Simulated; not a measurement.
## Electronic structure of C$_{16}$H$_{21}$B (SMILES C=C(C)[C@]12C[C@](B3/C=C\C=C/[C@H](C)/C=C\3)(C1)C2) in real space

Input file:

```
crystal:
  periodic: [false, false, false]
  atoms:
    - {symbol: C, position_ang: [-4.711680, 1.110210, 1.119660]}
    - {symbol: C, position_ang: [-4.180470, 0.389820, 0.143100]}
    - {symbol: C, position_ang: [-4.995290, -0.249510, -0.940570]}
    - {symbol: C, position_ang: [-2.719050, 0.162210, 0.050360]}
    - {symbol: C, position_ang: [-1.630680, 0.626130, 1.029550]}
    - {symbol: C, position_ang: [-0.860240, -0.137100, -0.089750]}
    - {symbol: B, position_ang: [0.698870, -0.344350, -0.130220]}
    - {symbol: C, position_ang: [1.245310, -1.484830, 0.753850]}
    - {symbol: C, position_ang: [2.401020, -2.184720, 0.694590]}
    - {symbol: C, position_ang: [3.594160, -1.921060, -0.066810]}
    - {symbol: C, position_ang: [4.170890, -0.733200, -0.278750]}
    - {symbol: C, position_ang: [3.630040, 0.569390, 0.217500]}
    - {symbol: C, position_ang: [4.729670, 1.578290, 0.526610]}
    - {symbol: C, position_ang: [2.759740, 0.988800, -0.930020]}
    - {symbol: C, position_ang: [1.497920, 0.574320, -1.079440]}
    - {symbol: C, position_ang: [-1.991250, -1.195880, 0.006480]}
    - {symbol: C, position_ang: [-1.779530, 0.610900, -1.087770]}
    - {symbol: H, position_ang: [-4.102390, 1.557220, 1.886520]}
    - {symbol: H, position_ang: [-5.773080, 1.280820, 1.189730]}
    - {symbol: H, position_ang: [-4.672850, 0.115380, -1.915180]}
    - {symbol: H, position_ang: [-4.853520, -1.329820, -0.925940]}
    - {symbol: H, position_ang: [-6.052490, -0.031260, -0.814410]}
    - {symbol: H, position_ang: [-1.445360, 1.696720, 1.093350]}
    - {symbol: H, position_ang: [-1.628950, 0.170760, 2.018030]}
    - {symbol: H, position_ang: [0.515210, -1.912810, 1.437540]}
    - {symbol: H, position_ang: [2.463750, -3.109960, 1.264280]}
    - {symbol: H, position_ang: [4.112270, -2.807350, -0.416610]}
    - {symbol: H, position_ang: [5.087440, -0.679860, -0.851590]}
    - {symbol: H, position_ang: [3.010890, 0.393770, 1.101200]}
    - {symbol: H, position_ang: [5.346850, 1.757990, -0.351910]}
    - {symbol: H, position_ang: [5.368280, 1.208960, 1.326180]}
    - {symbol: H, position_ang: [4.294420, 2.524070, 0.841760]}
    - {symbol: H, position_ang: [3.238190, 1.626750, -1.664690]}
    - {symbol: H, position_ang: [0.965410, 0.965110, -1.941130]}
    - {symbol: H, position_ang: [-2.036670, -1.797320, 0.912650]}
    - {symbol: H, position_ang: [-2.145300, -1.814100, -0.876340]}
    - {symbol: H, position_ang: [-1.627850, 1.683810, -1.192120]}
    - {symbol: H, position_ang: [-1.923730, 0.141670, -2.059690]}
basis:
  gaussian:
    orbitals: aug-pcseg-1.json
hamiltonian:
  xc: {name: B3LYP}
  dispersion: d3bjatm
output: {orbitals: {seedname: orbitals}}
```

Command:

```sh
dft run molecule.yaml --threads 8 --pin off --max-ram 17400MiB --events-out events.jsonl --progress --plain --runs-dir runs
```

Geometry: GFN2-xTB.

All numbers below come from an electronic-structure code, the program, isolated molecule in a Gaussian basis; Kohn-Sham density functional theory, functional B3LYP.

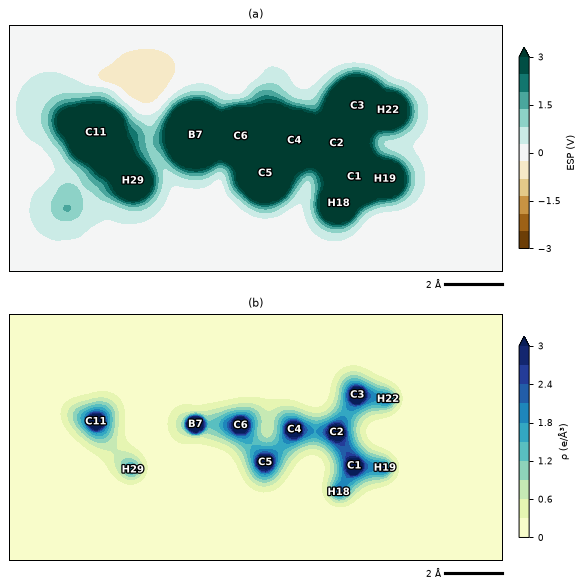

Figure 1. (a) molecular electrostatic potential; (b) total electron density on the plane of atoms C2, C1 and H18.

Describe what can be read from this map.

Answer. The section cuts through C, B and H sites. C–C (1.32 Å): ρ is about 2.3 e/Å³ halfway. C–H (1.08 Å): ρ is about 2 e/Å³ halfway. C–C (1.48 Å): the density is about 1.8 e/Å³ at the midpoint. C–C (1.50 Å): ρ is about 1.7 e/Å³ halfway. Outside the dense part of the molecule the potential is most negative (−0.5 V) near C10, which lies off the plane.

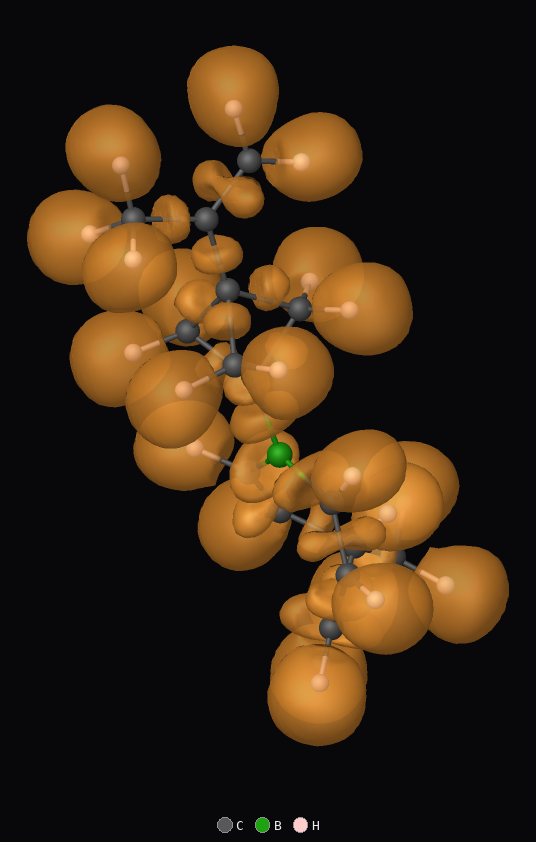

Figure 2. Isosurface of the electron localisation function at 0.8 (orange), seen at an oblique angle. Core shells and regions of very low density are left out.

Where are the electrons localised?

Answer. The ELF exceeds this value in three regions between bonded B–C atoms (shared pairs), 16 regions between bonded C–C atoms (shared pairs) and 21 regions around hydrogen nuclei.


C–C (1.32 Å): the ELF peaks at about 0.95 between the atoms; a short, multiple covalent bond. C–B (1.54 Å): the ELF peaks at about 0.95 between the atoms, as expected for a covalent bond.

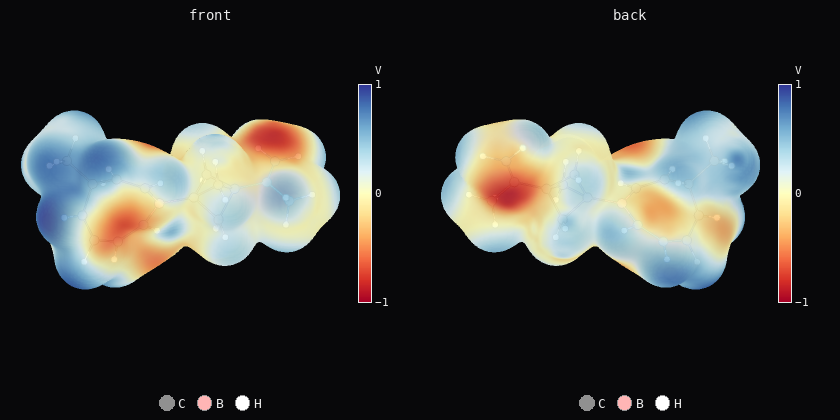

Figure 3. The molecular electrostatic potential painted on the density surface at 0.002 e/bohr³, seen at a tilt and from behind; red is negative and blue positive.

Which sites attract a positive test charge, and which a negative one?

Answer. A positive charge is drawn to the negative regions and a negative charge to the positive ones. The most negative region (about −0.8 V) lies over the π face of C1 and C2, the most positive (about +0.9 V) over H27 and H28.

The run behind this (38 atoms in its input) took 21 s (wall time) on 8 threads of Intel Xeon 6975P-C (Granite Rapids). The host was shared, and the program was a development build.
